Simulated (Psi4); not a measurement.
ZnNH$_{3}$S: property calculation

- system: ZnNH$_{3}$S
- method: PBE0/def2-TZVPP, RKS, dispersion D4 (Psi4 1.11)

The geometry was optimised with PBE0/def2-TZVP.

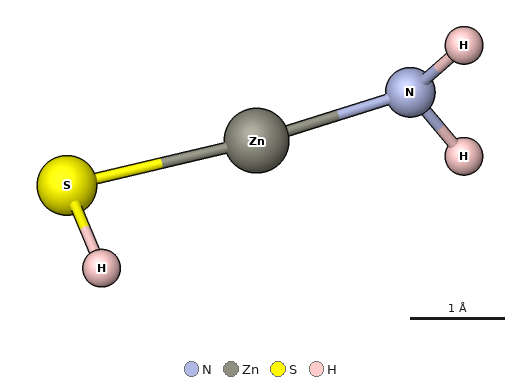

Figure 1. The structure (ball-and-stick view, seen at a tilt). Sticks mark near contacts. Bond lengths as drawn: H–N 1.01 Å, H–S 1.34 Å, N–Zn 1.81 Å and S–Zn 2.16 Å.

Input file (input.inp)
```
memory 3300 mb

molecule m {
  0 1
  N     -1.006743     0.190462    -1.182764
  Zn     0.138634     0.013491     0.213766
  S      1.380907    -0.070486     1.974121
  H     -0.676027     0.684445    -1.999218
  H     -1.503752    -0.633660    -1.488970
  H      2.290307    -0.869161     1.388989
  symmetry c1
}

set reference rks
set scf_type df
set dft_radial_points 99
set dft_spherical_points 590

e, wfn = energy("pbe0-d4/def2-TZVPP", return_wfn=True)
oeprop(wfn, "DIPOLE", "MULLIKEN_CHARGES", "LOWDIN_CHARGES", "WIBERG_LOWDIN_INDICES")
```

Machine: 2 threads of Intel Xeon @ 2.50GHz (Skylake/Cascade Lake), 189 GiB of memory available, shared host.

Run as:
```bash
psi4 -i input.inp -o input.out -n 2
```

Log
```
Psi4 1.11 release

   => Loading Basis Set <=

    Name: DEF2-TZVPP
    Role: ORBITAL
    Keyword: BASIS

   => PBE0-D4(BJ,EEQ)ATM: Empirical Dispersion <=

        a1 =       0.400856
        a2 =       5.029288
       alp =      16.000000
        s6 =       1.000000
        s8 =       1.200655
        s9 =       1.000000
        ga =       3.000000
        gc =       2.000000
        wf =       6.000000

         ---------------------------------------------------------
                                   SCF
                              RKS Reference
                        2 Threads,   3147 MiB Core
         ---------------------------------------------------------

  ==> Geometry <==

    Molecular point group: c1
    Full point group: C1

    Geometry (in Angstrom), charge = 0, multiplicity = 1:

       Center              X                  Y                   Z               Mass
    ------------   -----------------  -----------------  -----------------  -----------------
         N           -1.352336545161     0.186466894639    -1.697293428302    14.003074004430
         ZN          -0.206959545161     0.009495894639    -0.300763428302    63.929142010000
         S            1.035313454839    -0.074481105361     1.459591571698    31.972071174400
         H           -1.021620545161     0.680449894639    -2.513747428302     1.007825032230
         H           -1.849345545161    -0.637655105361    -2.003499428302     1.007825032230
         H            1.944713454839    -0.873156105361     0.874459571698     1.007825032230

  Running in c1 symmetry.

  Rotational constants: A =      5.01637  B =      0.08572  C =      0.08544 [cm^-1]
  Rotational constants: A = 150386.92168  B =   2569.87276  C =   2561.33290 [MHz]
  Nuclear repulsion =  231.785732915414144

  Charge       = 0
  Multiplicity = 1
  Electrons    = 56
  Nalpha       = 28
  Nbeta        = 28

  ==> Algorithm <==

  SCF Algorithm Type is DF.
  DIIS enabled.
  MOM disabled.
  Fractional occupation disabled.
  Guess Type is SAD.
  Energy threshold   = 1.00e-06
  Density threshold  = 1.00e-06
  Integral threshold = 1.00e-12

  ==> Primary Basis <==

  Basis Set: DEF2-TZVPP
    Blend: DEF2-TZVPP
    Number of shells: 61
    Number of basis functions: 179
    Number of Cartesian functions: 209
    Spherical Harmonics?: true
    Max angular momentum: 4

  ==> DFT Potential <==

   => LibXC <=

    Version 7.1.2

   => Composite Functional: PBE0-D4BJEEQATM <=

    PBE0-d4bjeeqatm Hyb-GGA Exchange-Correlation Functional

    Deriv               =              1
    GGA                 =           TRUE
    Meta                =          FALSE

    Exchange Hybrid     =           TRUE
    MP2 Hybrid          =          FALSE

   => Exchange Functionals <=

    0.7500   Perdew, Burke & Ernzerhof

   => Exact (HF) Exchange <=

    0.2500               HF

   => Correlation Functionals <=

    1.0000   Perdew, Burke & Ernzerhof

   => LibXC Density Thresholds  <==

    XC_HYB_GGA_XC_PBEH:  1.00E-15

   => Molecular Quadrature <=

    Radial Scheme          =       TREUTLER
    Pruning Scheme         =           NONE
    Nuclear Scheme         =       TREUTLER

    Blocking Scheme        =         OCTREE
    BS radius alpha        =              1
    Pruning alpha          =              1
    Radial Points          =             99
    Spherical Points       =            590
    Total Points           =         334973
    Total Blocks           =           2487
    Max Points             =            256
    Max Functions          =            169
    Weights Tolerance      =       1.00E-15

   => Loading Basis Set <=

    Name: (DEF2-TZVPP AUX)
    Role: JKFIT
    Keyword: DF_BASIS_SCF

  ==> Integral Setup <==

  DFHelper Memory: AOs need 0.127 GiB; user supplied 1.266 GiB.
  SCF_SUBTYPE=INCORE selected. In-core MEM_DF algorithm will be used.
  Using in-core AOs.

  ==> MemDFJK: Density-Fitted J/K Matrices <==

    J tasked:                   Yes
    K tasked:                   Yes
    wK tasked:                   No
    Memory [MiB]:              1296
    Algorithm:                 Core
    Schwarz Cutoff:           1E-12
    Mask sparsity (%):       7.4904
    Fitting Condition:        1E-10

   => Auxiliary Basis Set <=

  Basis Set: (DEF2-TZVPP AUX)
    Blend: DEF2-UNIVERSAL-JKFIT
    Number of shells: 139
    Number of basis functions: 523
    Number of Cartesian functions: 685
    Spherical Harmonics?: true
    Max angular momentum: 6

  Cached 100.0% of DFT collocation blocks in 1.039 [GiB].

  Minimum eigenvalue in the overlap matrix is 1.0923522877E-03.
  Reciprocal condition number of the overlap matrix is 1.6956740516E-04.
    Using symmetric orthogonalization.

  ==> Pre-Iterations <==

  SCF Guess: Superposition of Atomic Densities via on-the-fly atomic UHF (no occupation information).

   -------------------------
    Irrep   Nso     Nmo
   -------------------------
     A        179     179
   -------------------------
    Total     179     179
   -------------------------

  ==> Iterations <==

                           Total Energy        Delta E     RMS |[F,P]|

   @DF-RKS iter SAD: -2230.71249476019193   -2.23071e+03   0.00000e+00
   @DF-RKS iter   1: -2230.81669274077558   -1.04198e-01   2.36557e-02 ADIIS/DIIS
   @DF-RKS iter   2: -2181.59885534474233    4.92178e+01   5.31393e-02 ADIIS/DIIS
   @DF-RKS iter   3: -2233.35533367885319   -5.17565e+01   4.87607e-03 ADIIS/DIIS
   @DF-RKS iter   4: -2233.45592212216843   -1.00588e-01   4.82429e-03 ADIIS/DIIS
   @DF-RKS iter   5: -2233.75681150980881   -3.00889e-01   1.21635e-03 ADIIS/DIIS
   @DF-RKS iter   6: -2233.77493276735959   -1.81213e-02   4.59271e-04 ADIIS/DIIS
   @DF-RKS iter   7: -2233.77748730554640   -2.55454e-03   1.31544e-04 ADIIS/DIIS
   @DF-RKS iter   8: -2233.77768883176032   -2.01526e-04   2.65868e-05 DIIS
   @DF-RKS iter   9: -2233.77769662450373   -7.79274e-06   5.63234e-06 DIIS
   @DF-RKS iter  10: -2233.77769704018147   -4.15678e-07   1.60866e-06 DIIS
   @DF-RKS iter  11: -2233.77769707733296   -3.71515e-08   2.77261e-07 DIIS
  Energy and wave function converged.

  ==> Post-Iterations <==

   Electrons on quadrature grid:
      Ntotal   =   55.9999997485 ; deviation = -2.515e-07

    Orbital Energies [Eh]
    ---------------------

    Doubly Occupied:

       1A   -347.623743     2A    -89.008959     3A    -42.366631
       4A    -37.307843     5A    -37.307656     6A    -37.304694
       7A    -14.354667     8A     -7.989151     9A     -5.924898
      10A     -5.921990    11A     -5.918538    12A     -4.911176
      13A     -3.287533    14A     -3.287019    15A     -3.282605
      16A     -0.842498    17A     -0.730276    18A     -0.549513
      19A     -0.547668    20A     -0.543398    21A     -0.540560
      22A     -0.540541    23A     -0.468152    24A     -0.407593
      25A     -0.380047    26A     -0.322108    27A     -0.267711
      28A     -0.260983

    Virtual:

      29A     -0.023214    30A      0.003560    31A      0.004294
      32A      0.036589    33A      0.067367    34A      0.112830
      35A      0.126900    36A      0.145278    37A      0.175064
      38A      0.192922    39A      0.215134    40A      0.219021
      41A      0.244634    42A      0.278672    43A      0.281323
      44A      0.285431    45A      0.338879    46A      0.362494
      47A      0.362858    48A      0.396344    49A      0.427686
      50A      0.445199    51A      0.479490    52A      0.494180
      53A      0.517594    54A      0.524678    55A      0.559263
      56A      0.567976    57A      0.574852    58A      0.626659
      59A      0.670772    60A      0.819936    61A      0.834653
      62A      0.854211    63A      0.854668    64A      0.926163
      65A      1.007948    66A      1.051165    67A      1.123914
      68A      1.131974    69A      1.177029    70A      1.190697
      71A      1.210260    72A      1.262158    73A      1.265231
      74A      1.388987    75A      1.446200    76A      1.470712
      77A      1.492127    78A      1.524855    79A      1.543527
      80A      1.560171    81A      1.568165    82A      1.601325
      83A      1.616702    84A      1.654702    85A      1.659180
      86A      1.772684    87A      1.816528    88A      1.843408
      89A      1.870236    90A      1.911011    91A      1.928892
      92A      1.945497    93A      2.024589    94A      2.167930
      95A      2.230827    96A      2.234792    97A      2.350470
      98A      2.364818    99A      2.408021   100A      2.592229
     101A      2.622166   102A      2.716170   103A      2.858688
     104A      2.959722   105A      3.185433   106A      3.225021
     107A      3.287940   108A      3.298297   109A      3.328805
     110A      3.337404   111A      3.362686   112A      3.528400
     113A      3.567576   114A      3.628609   115A      3.682089
     116A      3.755997   117A      3.765915   118A      3.790988
     119A      3.820025   120A      3.854449   121A      3.863131
     122A      3.863278   123A      3.886513   124A      3.936951
     125A      3.974751   126A      3.993600   127A      4.011150
     128A      4.058116   129A      4.149155   130A      4.206103
     131A      4.218594   132A      4.287356   133A      4.305493
     134A      4.407579   135A      4.518398   136A      4.584702
     137A      4.679114   138A      4.745728   139A      4.803685
     140A      4.819683   141A      4.826964   142A      4.993878
     143A      5.008598   144A      5.170870   145A      5.399270
     146A      5.504575   147A      5.548727   148A      5.595870
     149A      5.655967   150A      5.740451   151A      5.963191
     152A      6.449594   153A      6.495049   154A      6.799642
     155A      6.817405   156A      6.818038   157A      6.875446
     158A      7.265926   159A      8.903340   160A      9.226425
     161A      9.288755   162A     14.246650   163A     14.246652
     164A     14.250512   165A     14.250541   166A     14.253266
     167A     14.253282   168A     14.259807   169A     14.260035
     170A     14.282029   171A     15.017492   172A     15.017698
     173A     15.027888   174A     15.028336   175A     15.085294
     176A     15.087388   177A     15.225545   178A     19.802415
     179A     32.369785

    Final Occupation by Irrep:
              A
    DOCC [    28 ]
    NA   [    28 ]
    NB   [    28 ]

  @DF-RKS Final Energy: -2233.77769707733296

   => Energetics <=

    Nuclear Repulsion Energy =            231.7857329154141439
    One-Electron Energy =               -3571.2861291512745083
    Two-Electron Energy =                1184.6239087905394172
    DFT Exchange-Correlation Energy =     -78.8983426860516772
    Empirical Dispersion Energy =          -0.0028669459597889
    VV10 Nonlocal Energy =                  0.0000000000000000
    Total Energy =                      -2233.7776970773325047

Computation Completed

Properties will be evaluated at   0.000000,   0.000000,   0.000000 [a0]

Properties computed using the SCF density matrix

 Multipole Moments:

 ------------------------------------------------------------------------------------
     Multipole            Electronic (a.u.)      Nuclear  (a.u.)        Total (a.u.)
 ------------------------------------------------------------------------------------

 L = 1.  Multiply by 2.5417464519 to convert [e a0] to [Debye]
 Dipole X            :          0.1463980           -0.0687473            0.0776506
 Dipole Y            :          0.4742133           -0.8161990           -0.3419857
 Dipole Z            :          1.5153390           -2.2549705           -0.7396315
 Magnitude           :                                                    0.8185588

 ------------------------------------------------------------------------------------

	total time  =         86 seconds =       1.43 minutes

Properties will be evaluated at   0.000000,   0.000000,   0.000000 [a0]
OEProp: No title given, name of density matrix used for the following properties is 'SCF density'

 Multipole Moments:

 ------------------------------------------------------------------------------------
     Multipole            Electronic (a.u.)      Nuclear  (a.u.)        Total (a.u.)
 ------------------------------------------------------------------------------------

 L = 1.  Multiply by 2.5417464519 to convert [e a0] to [Debye]
 Dipole X            :          0.1463980           -0.0687473            0.0776506
 Dipole Y            :          0.4742133           -0.8161990           -0.3419857
 Dipole Z            :          1.5153390           -2.2549705           -0.7396315
 Magnitude           :                                                    0.8185588

 ------------------------------------------------------------------------------------
  Mulliken Charges: (a.u.)
   Center  Symbol    Alpha    Beta     Spin     Total
       1     N     3.74456  3.74456  0.00000 -0.48913
       2    ZN    14.80047 14.80047  0.00000  0.39905
       3     S     8.15853  8.15853  0.00000 -0.31705
       4     H     0.42390  0.42390  0.00000  0.15220
       5     H     0.42394  0.42394  0.00000  0.15212
       6     H     0.44860  0.44860  0.00000  0.10280

   Total alpha = 28.00000, Total beta = 28.00000, Total charge =  0.00000

  Lowdin Charges: (a.u.)
   Center  Symbol    Alpha    Beta     Spin     Total
       1     N     3.52594  3.52594  0.00000 -0.05189
       2    ZN    14.92603 14.92603  0.00000  0.14794
       3     S     7.89998  7.89998  0.00000  0.20005
       4     H     0.53866  0.53866  0.00000 -0.07732
       5     H     0.53870  0.53870  0.00000 -0.07740
       6     H     0.57069  0.57069  0.00000 -0.14138

  Total alpha = 28.00000, Total beta = 28.00000, Total charge =  0.00000

  Wiberg Bond Indices using Orthogonal Lowdin Orbitals:

  Irrep: 1 Size: 6 x 6

                 1                   2                   3                   4                   5

    1     0.00000000000000     1.21990529827190     0.05791805867412     1.21075087269354     1.21088073237632
    2     1.21990529827190     0.00000000000000     1.59495055085370     0.14155019918423     0.14142800199625
    3     0.05791805867412     1.59495055085370     0.00000000000000     0.00689068739406     0.00689530296304
    4     1.21075087269354     0.14155019918423     0.00689068739406     0.00000000000000     0.13947698482831
    5     1.21088073237632     0.14142800199625     0.00689530296304     0.13947698482831     0.00000000000000
    6     0.00416378276424     0.16517497461843     1.24152375891032     0.00048600591758     0.00048747547862

                 6

    1     0.00416378276424
    2     0.16517497461843
    3     1.24152375891032
    4     0.00048600591758
    5     0.00048747547862
    6     0.00000000000000

  Atomic Valences:

 #  #
 Irrep: 1
      1:    3.703618744780110
      2:    3.263009024924504
      3:    2.908178358795240
      4:    1.499154750017720
      5:    1.499168497642538
      6:    1.411835997689183

    Psi4 run time: 0:01:25.85
```

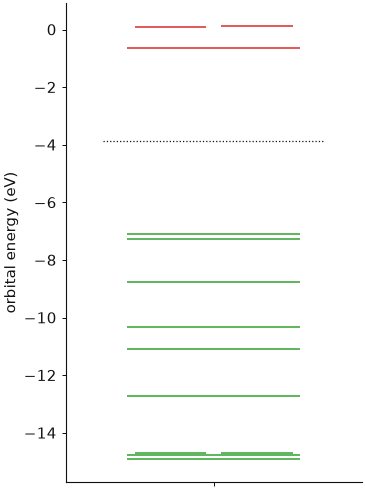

Figure 2. Orbital energies near the frontier; the dotted line parts filled from empty levels, and levels within 0.02 eV of each other stand side by side. Highest filled −7.10 eV, lowest empty −0.63 eV, 6.47 eV apart.

Key numbers

| quantity | value |
| --- | --- |
| outcome | converged |
| total energy | −2233.777697 hartree |
| dispersion energy | −0.002867 hartree |
| basis functions | 179 |
| HOMO | −7.10 eV |
| LUMO | −0.63 eV |
| dipole moment | 2.08 D |
| wall time | 91 s (CPU time 2.2 min) |
| peak memory | 1.5 GiB |
